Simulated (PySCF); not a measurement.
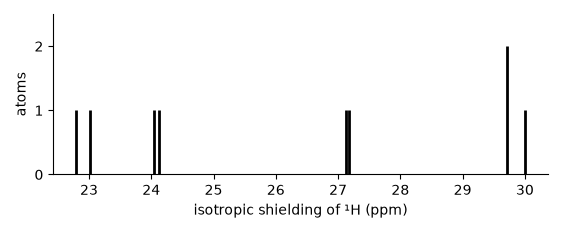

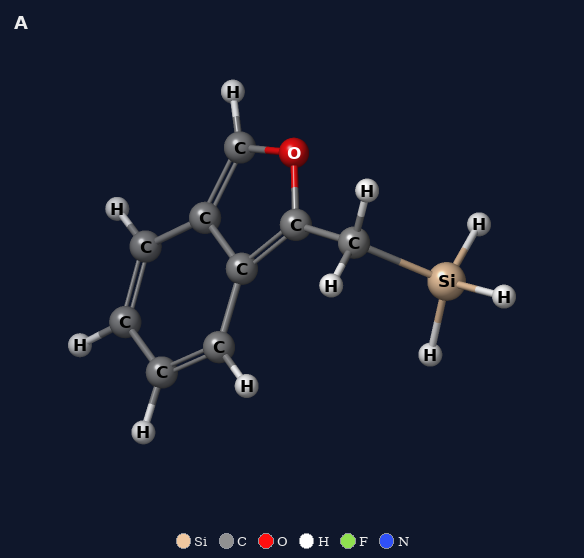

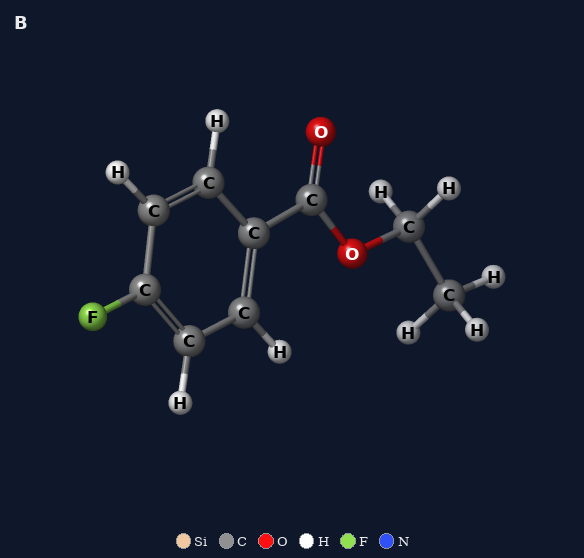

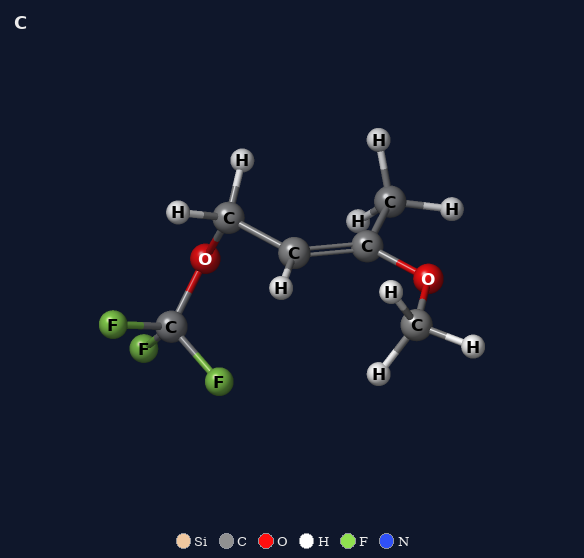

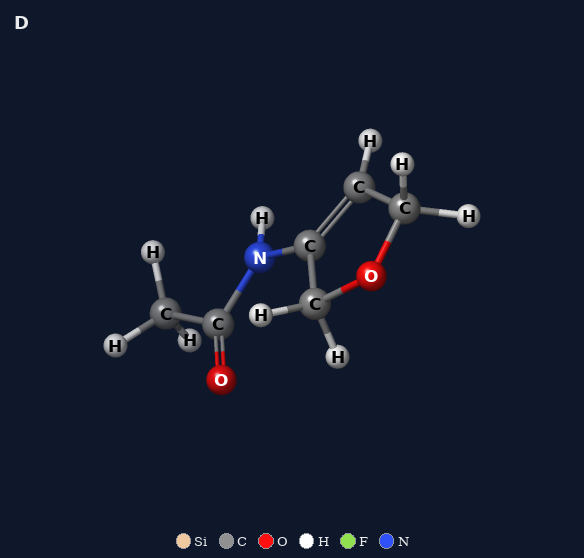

The sticks are computed shieldings of one of the molecules, for one fixed geometry (PBE0-D3(BJ)/def2-SVP) with near-equal lines merged to their mean. Low shielding means a high chemical shift. Method: GIAO PBE0/pcSseg-1 NMR shielding, non-relativistic, gas phase (PySCF 2.14.0).

**Which molecule gives this pattern?**

B, `CCOC(=O)c1ccc(F)cc1`. Its 9 H atoms give lines at 22.79, 23.02, 24.04, 24.13, 27.12, 27.17, 29.71 (2 atoms), 30.01 ppm.

Run times: 4 timed runs behind this (PBE0/pcSseg-1 NMR shielding; inputs of 18 to 21 atoms) took 28 to 38 s of wall time each, on 1 to 2 threads of Intel Xeon Platinum 8375C or Intel Xeon Platinum 8488C. The hosts were shared with other jobs, which can slow a run.
